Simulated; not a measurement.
**Molecular dynamics, with input and output: GeH3Cl (part 1 of 3)**

The run: molecular dynamics of GeH3Cl. Method and program: RKS PBE0-D4/def2-mTZVP.

It belongs to a series of runs on one base structure; here: dynamics from the start. Figures and captions count atoms from 1; the log counts them from 0 in places.

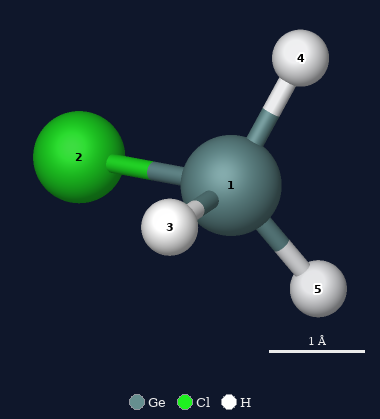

Figure 1. The input geometry (ball-and-stick view, seen at a tilt; atoms are numbered from 1 in the order of the input). Sticks mark near contacts. Bond lengths as drawn: Cl–Ge 2.16 Å and Ge–H 1.53 Å.

Input:
```yaml
crystal:
  periodic: [false, false, false]
  atoms:
    - { symbol: Ge, position_ang: [0.000319, 0.0, -0.027408] }
    - { symbol: Cl, position_ang: [0.000115, 0.0, 2.136065] }
    - { symbol: H, position_ang: [1.465828, 0.0, -0.478905] }
    - { symbol: H, position_ang: [-0.732331, 1.269112, -0.479176] }
    - { symbol: H, position_ang: [-0.732331, -1.269112, -0.479176] }
basis:
  gaussian: { orbitals: def2-mTZVP }
hamiltonian:
  xc: pbe0
  dispersion: d4
md:
  timestep: 0.25
  n_steps: 150
  ensemble: nve
  temperature: 300.0
  initial_velocities: maxwell_boltzmann
  seed: 532716
```

Run on 1 thread of Arm Neoverse V1, 24 GiB of memory available, shared host.

Run as:
```bash
dft run input.yaml --threads 1 --pin off --max-ram 2048MiB --backend cpu --events-out ev --progress --plain --runs-dir out
```

Log:
```
Engine: dft, aarch64-unknown-linux-gnu
Functional definition: PBE0
  parameter a = 0.25
  parameter kappa = 0.804
  parameter beta = 0.06672455060314922
  exchange = (1 - a)*pbe_x(kappa = kappa, mu = beta*pi^2/3) + a*exact_x
  correlation = pbe_c(beta = beta)
673 factors; integrals over basis functions are off by at most 5.7e-4 eV
mean field evaluation 1: about -69078.9969 eV, gradient 1.9e1 eV
mean field evaluation 2: about -69078.9398 eV, gradient 2.1e1 eV
mean field evaluation 4: about -69079.4312 eV, gradient 3.5e-1 eV
mean field evaluation 8: about -69079.4327 eV, gradient 5.2e-3 eV
mean field -69079.43272944 eV, -2538.6223290856 hartree, gradient 4.6e-5 eV, S^2 0.000000; 0 other end points of the search recorded, 0 dependent functions left out
the calculation of the forces begins
reference -69079.43275550 eV, -2538.6223300435 hartree; 26, 26 occupied and 41, 41 virtual orbitals, 673 factors
md step     0: t =     0.00 fs  T =   300.0 K  F+E_penalty+E_count = -69079.49586048 eV  E_kin = 0.116334 eV  conserved = -69079.37952648 eV  (22 SCF iters)
these checks for a lower state are left out or cut short: starts, cluster_reference, orbital_swaps, neighbouring_geometries, increment
673 factors; integrals over basis functions are off by at most 5.8e-4 eV
mean field evaluation 16: about -69079.4316 eV, gradient 1.6e-4 eV
mean field -69079.43163146 eV, -2538.6222887358 hartree, gradient 1.2e-5 eV, S^2 0.000000; 0 other end points of the search recorded, 0 dependent functions left out
the calculation of the forces begins
reference -69079.43165755 eV, -2538.6222896946 hartree; 26, 26 occupied and 41, 41 virtual orbitals, 673 factors
md step     1: t =     0.25 fs  T =   297.2 K  F+E_penalty+E_count = -69079.49475141 eV  E_kin = 0.115232 eV  conserved = -69079.37951903 eV  (20 SCF iters)
[... from here on the SCF iterations and repeated set-up lines of each step are left out, up to the last step ...]
md step     2: t =     0.50 fs  T =   289.9 K  F+E_penalty+E_count = -69079.49194456 eV  E_kin = 0.112437 eV  conserved = -69079.37950790 eV  (20 SCF iters)
md step     3: t =     0.75 fs  T =   278.8 K  F+E_penalty+E_count = -69079.48759971 eV  E_kin = 0.108106 eV  conserved = -69079.37949386 eV  (20 SCF iters)
md step     4: t =     1.00 fs  T =   264.2 K  F+E_penalty+E_count = -69079.48192493 eV  E_kin = 0.102447 eV  conserved = -69079.37947770 eV  (20 SCF iters)
md step     5: t =     1.25 fs  T =   246.8 K  F+E_penalty+E_count = -69079.47516450 eV  E_kin = 0.095704 eV  conserved = -69079.37946012 eV  (20 SCF iters)
md step     6: t =     1.50 fs  T =   227.3 K  F+E_penalty+E_count = -69079.46758714 eV  E_kin = 0.088145 eV  conserved = -69079.37944185 eV  (21 SCF iters)
md step     7: t =     1.75 fs  T =   206.4 K  F+E_penalty+E_count = -69079.45947481 eV  E_kin = 0.080051 eV  conserved = -69079.37942352 eV  (20 SCF iters)
md step     8: t =     2.00 fs  T =   184.9 K  F+E_penalty+E_count = -69079.45111244 eV  E_kin = 0.071707 eV  conserved = -69079.37940570 eV  (20 SCF iters)
md step     9: t =     2.25 fs  T =   163.5 K  F+E_penalty+E_count = -69079.44277892 eV  E_kin = 0.063390 eV  conserved = -69079.37938889 eV  (17 SCF iters)
md step    10: t =     2.50 fs  T =   142.8 K  F+E_penalty+E_count = -69079.43473912 eV  E_kin = 0.055366 eV  conserved = -69079.37937350 eV  (17 SCF iters)
md step    11: t =     2.75 fs  T =   123.5 K  F+E_penalty+E_count = -69079.42723726 eV  E_kin = 0.047877 eV  conserved = -69079.37935978 eV  (18 SCF iters)
md step    12: t =     3.00 fs  T =   106.1 K  F+E_penalty+E_count = -69079.42049138 eV  E_kin = 0.041143 eV  conserved = -69079.37934803 eV  (17 SCF iters)
md step    13: t =     3.25 fs  T =    91.2 K  F+E_penalty+E_count = -69079.41468882 eV  E_kin = 0.035350 eV  conserved = -69079.37933844 eV  (17 SCF iters)
md step    14: t =     3.50 fs  T =    79.0 K  F+E_penalty+E_count = -69079.40998276 eV  E_kin = 0.030652 eV  conserved = -69079.37933116 eV  (17 SCF iters)
md step    15: t =     3.75 fs  T =    70.0 K  F+E_penalty+E_count = -69079.40648963 eV  E_kin = 0.027163 eV  conserved = -69079.37932630 eV  (18 SCF iters)
md step    16: t =     4.00 fs  T =    64.4 K  F+E_penalty+E_count = -69079.40428724 eV  E_kin = 0.024963 eV  conserved = -69079.37932392 eV  (18 SCF iters)
md step    17: t =     4.25 fs  T =    62.1 K  F+E_penalty+E_count = -69079.40341371 eV  E_kin = 0.024090 eV  conserved = -69079.37932405 eV  (17 SCF iters)
md step    18: t =     4.50 fs  T =    63.3 K  F+E_penalty+E_count = -69079.40386702 eV  E_kin = 0.024540 eV  conserved = -69079.37932669 eV  (17 SCF iters)
md step    19: t =     4.75 fs  T =    67.8 K  F+E_penalty+E_count = -69079.40560517 eV  E_kin = 0.026273 eV  conserved = -69079.37933176 eV  (17 SCF iters)
md step    20: t =     5.00 fs  T =    75.3 K  F+E_penalty+E_count = -69079.40854707 eV  E_kin = 0.029208 eV  conserved = -69079.37933921 eV  (17 SCF iters)
md step    21: t =     5.25 fs  T =    85.7 K  F+E_penalty+E_count = -69079.41257400 eV  E_kin = 0.033225 eV  conserved = -69079.37934890 eV  (17 SCF iters)
md step    22: t =     5.50 fs  T =    98.4 K  F+E_penalty+E_count = -69079.41753179 eV  E_kin = 0.038171 eV  conserved = -69079.37936066 eV  (18 SCF iters)
md step    23: t =     5.75 fs  T =   113.1 K  F+E_penalty+E_count = -69079.42323383 eV  E_kin = 0.043860 eV  conserved = -69079.37937430 eV  (21 SCF iters)
md step    24: t =     6.00 fs  T =   129.1 K  F+E_penalty+E_count = -69079.42946479 eV  E_kin = 0.050075 eV  conserved = -69079.37938950 eV  (19 SCF iters)
md step    25: t =     6.25 fs  T =   145.9 K  F+E_penalty+E_count = -69079.43598552 eV  E_kin = 0.056580 eV  conserved = -69079.37940596 eV  (18 SCF iters)
md step    26: t =     6.50 fs  T =   162.8 K  F+E_penalty+E_count = -69079.44253866 eV  E_kin = 0.063115 eV  conserved = -69079.37942320 eV  (20 SCF iters)
md step    27: t =     6.75 fs  T =   179.0 K  F+E_penalty+E_count = -69079.44885559 eV  E_kin = 0.069415 eV  conserved = -69079.37944073 eV  (20 SCF iters)
md step    28: t =     7.00 fs  T =   193.9 K  F+E_penalty+E_count = -69079.45466437 eV  E_kin = 0.075206 eV  conserved = -69079.37945804 eV  (20 SCF iters)
md step    29: t =     7.25 fs  T =   206.9 K  F+E_penalty+E_count = -69079.45969875 eV  E_kin = 0.080224 eV  conserved = -69079.37947447 eV  (20 SCF iters)
md step    30: t =     7.50 fs  T =   217.2 K  F+E_penalty+E_count = -69079.46370836 eV  E_kin = 0.084219 eV  conserved = -69079.37948939 eV  (20 SCF iters)
md step    31: t =     7.75 fs  T =   224.3 K  F+E_penalty+E_count = -69079.46646943 eV  E_kin = 0.086967 eV  conserved = -69079.37950205 eV  (20 SCF iters)
md step    32: t =     8.00 fs  T =   227.7 K  F+E_penalty+E_count = -69079.46779624 eV  E_kin = 0.088285 eV  conserved = -69079.37951172 eV  (20 SCF iters)
md step    33: t =     8.25 fs  T =   227.0 K  F+E_penalty+E_count = -69079.46755256 eV  E_kin = 0.088035 eV  conserved = -69079.37951771 eV  (20 SCF iters)
md step    34: t =     8.50 fs  T =   222.1 K  F+E_penalty+E_count = -69079.46566238 eV  E_kin = 0.086143 eV  conserved = -69079.37951937 eV  (20 SCF iters)
md step    35: t =     8.75 fs  T =   213.0 K  F+E_penalty+E_count = -69079.46211944 eV  E_kin = 0.082603 eV  conserved = -69079.37951619 eV  (20 SCF iters)
md step    36: t =     9.00 fs  T =   199.8 K  F+E_penalty+E_count = -69079.45699454 eV  E_kin = 0.077487 eV  conserved = -69079.37950788 eV  (20 SCF iters)
md step    37: t =     9.25 fs  T =   183.0 K  F+E_penalty+E_count = -69079.45043957 eV  E_kin = 0.070945 eV  conserved = -69079.37949441 eV  (20 SCF iters)
md step    38: t =     9.50 fs  T =   163.0 K  F+E_penalty+E_count = -69079.44268747 eV  E_kin = 0.063211 eV  conserved = -69079.37947604 eV  (20 SCF iters)
md step    39: t =     9.75 fs  T =   140.8 K  F+E_penalty+E_count = -69079.43404724 eV  E_kin = 0.054594 eV  conserved = -69079.37945340 eV  (20 SCF iters)
md step    40: t =    10.00 fs  T =   117.2 K  F+E_penalty+E_count = -69079.42489347 eV  E_kin = 0.045466 eV  conserved = -69079.37942748 eV  (20 SCF iters)
md step    41: t =    10.25 fs  T =    93.5 K  F+E_penalty+E_count = -69079.41565027 eV  E_kin = 0.036251 eV  conserved = -69079.37939961 eV  (21 SCF iters)
md step    42: t =    10.50 fs  T =    70.7 K  F+E_penalty+E_count = -69079.40676996 eV  E_kin = 0.027399 eV  conserved = -69079.37937143 eV  (17 SCF iters)
md step    43: t =    10.75 fs  T =    49.9 K  F+E_penalty+E_count = -69079.39870762 eV  E_kin = 0.019363 eV  conserved = -69079.37934472 eV  (17 SCF iters)
md step    44: t =    11.00 fs  T =    32.4 K  F+E_penalty+E_count = -69079.39189305 eV  E_kin = 0.012572 eV  conserved = -69079.37932124 eV  (17 SCF iters)
md step    45: t =    11.25 fs  T =    19.1 K  F+E_penalty+E_count = -69079.38670243 eV  E_kin = 0.007400 eV  conserved = -69079.37930269 eV  (22 SCF iters)
md step    46: t =    11.50 fs  T =    10.7 K  F+E_penalty+E_count = -69079.38343208 eV  E_kin = 0.004142 eV  conserved = -69079.37929046 eV  (17 SCF iters)
md step    47: t =    11.75 fs  T =     7.7 K  F+E_penalty+E_count = -69079.38227688 eV  E_kin = 0.002991 eV  conserved = -69079.37928552 eV  (16 SCF iters)
md step    48: t =    12.00 fs  T =    10.4 K  F+E_penalty+E_count = -69079.38331549 eV  E_kin = 0.004027 eV  conserved = -69079.37928827 eV  (17 SCF iters)
md step    49: t =    12.25 fs  T =    18.6 K  F+E_penalty+E_count = -69079.38650408 eV  E_kin = 0.007206 eV  conserved = -69079.37929854 eV  (17 SCF iters)
md step    50: t =    12.50 fs  T =    31.9 K  F+E_penalty+E_count = -69079.39167914 eV  E_kin = 0.012364 eV  conserved = -69079.37931556 eV  (17 SCF iters)
md step    51: t =    12.75 fs  T =    49.6 K  F+E_penalty+E_count = -69079.39856917 eV  E_kin = 0.019231 eV  conserved = -69079.37933811 eV  (17 SCF iters)
md step    52: t =    13.00 fs  T =    70.8 K  F+E_penalty+E_count = -69079.40681404 eV  E_kin = 0.027449 eV  conserved = -69079.37936456 eV  (17 SCF iters)
md step    53: t =    13.25 fs  T =    94.4 K  F+E_penalty+E_count = -69079.41599003 eV  E_kin = 0.036597 eV  conserved = -69079.37939313 eV  (17 SCF iters)
md step    54: t =    13.50 fs  T =   119.2 K  F+E_penalty+E_count = -69079.42563809 eV  E_kin = 0.046216 eV  conserved = -69079.37942196 eV  (17 SCF iters)
md step    55: t =    13.75 fs  T =   144.0 K  F+E_penalty+E_count = -69079.43529272 eV  E_kin = 0.055843 eV  conserved = -69079.37944933 eV  (17 SCF iters)
md step    56: t =    14.00 fs  T =   167.7 K  F+E_penalty+E_count = -69079.44450915 eV  E_kin = 0.065035 eV  conserved = -69079.37947372 eV  (19 SCF iters)
md step    57: t =    14.25 fs  T =   189.3 K  F+E_penalty+E_count = -69079.45288688 eV  E_kin = 0.073393 eV  conserved = -69079.37949396 eV  (19 SCF iters)
md step    58: t =    14.50 fs  T =   207.8 K  F+E_penalty+E_count = -69079.46008808 eV  E_kin = 0.080579 eV  conserved = -69079.37950933 eV  (19 SCF iters)
md step    59: t =    14.75 fs  T =   222.6 K  F+E_penalty+E_count = -69079.46585050 eV  E_kin = 0.086331 eV  conserved = -69079.37951941 eV  (20 SCF iters)
md step    60: t =    15.00 fs  T =   233.3 K  F+E_penalty+E_count = -69079.46999440 eV  E_kin = 0.090470 eV  conserved = -69079.37952415 eV  (20 SCF iters)
md step    61: t =    15.25 fs  T =   239.6 K  F+E_penalty+E_count = -69079.47242420 eV  E_kin = 0.092900 eV  conserved = -69079.37952377 eV  (20 SCF iters)
md step    62: t =    15.50 fs  T =   241.4 K  F+E_penalty+E_count = -69079.47312559 eV  E_kin = 0.093607 eV  conserved = -69079.37951876 eV  (20 SCF iters)
md step    63: t =    15.75 fs  T =   238.9 K  F+E_penalty+E_count = -69079.47215869 eV  E_kin = 0.092649 eV  conserved = -69079.37950974 eV  (20 SCF iters)
md step    64: t =    16.00 fs  T =   232.5 K  F+E_penalty+E_count = -69079.46964882 eV  E_kin = 0.090151 eV  conserved = -69079.37949742 eV  (20 SCF iters)
md step    65: t =    16.25 fs  T =   222.5 K  F+E_penalty+E_count = -69079.46577538 eV  E_kin = 0.086293 eV  conserved = -69079.37948258 eV  (20 SCF iters)
md step    66: t =    16.50 fs  T =   209.6 K  F+E_penalty+E_count = -69079.46076005 eV  E_kin = 0.081294 eV  conserved = -69079.37946598 eV  (20 SCF iters)
md step    67: t =    16.75 fs  T =   194.5 K  F+E_penalty+E_count = -69079.45485467 eV  E_kin = 0.075406 eV  conserved = -69079.37944835 eV  (19 SCF iters)
md step    68: t =    17.00 fs  T =   177.7 K  F+E_penalty+E_count = -69079.44832973 eV  E_kin = 0.068899 eV  conserved = -69079.37943042 eV  (18 SCF iters)
md step    69: t =    17.25 fs  T =   160.0 K  F+E_penalty+E_count = -69079.44146349 eV  E_kin = 0.062051 eV  conserved = -69079.37941277 eV  (21 SCF iters)
md step    70: t =    17.50 fs  T =   142.2 K  F+E_penalty+E_count = -69079.43453231 eV  E_kin = 0.055136 eV  conserved = -69079.37939588 eV  (17 SCF iters)
md step    71: t =    17.75 fs  T =   124.9 K  F+E_penalty+E_count = -69079.42780210 eV  E_kin = 0.048422 eV  conserved = -69079.37938019 eV  (17 SCF iters)
md step    72: t =    18.00 fs  T =   108.7 K  F+E_penalty+E_count = -69079.42152092 eV  E_kin = 0.042155 eV  conserved = -69079.37936605 eV  (18 SCF iters)
md step    73: t =    18.25 fs  T =    94.3 K  F+E_penalty+E_count = -69079.41591296 eV  E_kin = 0.036559 eV  conserved = -69079.37935375 eV  (18 SCF iters)
md step    74: t =    18.50 fs  T =    82.1 K  F+E_penalty+E_count = -69079.41117358 eV  E_kin = 0.031830 eV  conserved = -69079.37934355 eV  (18 SCF iters)
md step    75: t =    18.75 fs  T =    72.5 K  F+E_penalty+E_count = -69079.40746530 eV  E_kin = 0.028130 eV  conserved = -69079.37933562 eV  (18 SCF iters)
md step    76: t =    19.00 fs  T =    66.0 K  F+E_penalty+E_count = -69079.40491494 eV  E_kin = 0.025585 eV  conserved = -69079.37933006 eV  (18 SCF iters)
md step    77: t =    19.25 fs  T =    62.6 K  F+E_penalty+E_count = -69079.40361147 eV  E_kin = 0.024285 eV  conserved = -69079.37932695 eV  (17 SCF iters)
md step    78: t =    19.50 fs  T =    62.6 K  F+E_penalty+E_count = -69079.40360464 eV  E_kin = 0.024278 eV  conserved = -69079.37932634 eV  (18 SCF iters)
md step    79: t =    19.75 fs  T =    66.0 K  F+E_penalty+E_count = -69079.40490438 eV  E_kin = 0.025576 eV  conserved = -69079.37932822 eV  (18 SCF iters)
md step    80: t =    20.00 fs  T =    72.6 K  F+E_penalty+E_count = -69079.40748072 eV  E_kin = 0.028148 eV  conserved = -69079.37933255 eV  (18 SCF iters)
md step    81: t =    20.25 fs  T =    82.3 K  F+E_penalty+E_count = -69079.41126445 eV  E_kin = 0.031925 eV  conserved = -69079.37933927 eV  (18 SCF iters)
md step    82: t =    20.50 fs  T =    94.9 K  F+E_penalty+E_count = -69079.41614833 eV  E_kin = 0.036800 eV  conserved = -69079.37934828 eV  (17 SCF iters)
md step    83: t =    20.75 fs  T =   109.9 K  F+E_penalty+E_count = -69079.42198897 eV  E_kin = 0.042630 eV  conserved = -69079.37935942 eV  (17 SCF iters)
md step    84: t =    21.00 fs  T =   127.0 K  F+E_penalty+E_count = -69079.42860947 eV  E_kin = 0.049237 eV  conserved = -69079.37937253 eV  (18 SCF iters)
md step    85: t =    21.25 fs  T =   145.5 K  F+E_penalty+E_count = -69079.43580274 eV  E_kin = 0.056415 eV  conserved = -69079.37938731 eV  (18 SCF iters)
md step    86: t =    21.50 fs  T =   164.9 K  F+E_penalty+E_count = -69079.44333587 eV  E_kin = 0.063932 eV  conserved = -69079.37940343 eV  (20 SCF iters)
md step    87: t =    21.75 fs  T =   184.5 K  F+E_penalty+E_count = -69079.45095533 eV  E_kin = 0.071535 eV  conserved = -69079.37942054 eV  (20 SCF iters)
md step    88: t =    22.00 fs  T =   203.6 K  F+E_penalty+E_count = -69079.45839317 eV  E_kin = 0.078955 eV  conserved = -69079.37943819 eV  (20 SCF iters)
md step    89: t =    22.25 fs  T =   221.6 K  F+E_penalty+E_count = -69079.46537453 eV  E_kin = 0.085919 eV  conserved = -69079.37945587 eV  (20 SCF iters)
md step    90: t =    22.50 fs  T =   237.6 K  F+E_penalty+E_count = -69079.47162616 eV  E_kin = 0.092153 eV  conserved = -69079.37947299 eV  (20 SCF iters)
md step    91: t =    22.75 fs  T =   251.2 K  F+E_penalty+E_count = -69079.47688602 eV  E_kin = 0.097397 eV  conserved = -69079.37948887 eV  (20 SCF iters)
```

The PBE0-D4/def2-mTZVP dynamics run behind this (5 atoms in its input) took 4.8 min (wall time) on one thread of Arm Neoverse V1. The machine was shared, so the time is rough. The program was a development build.
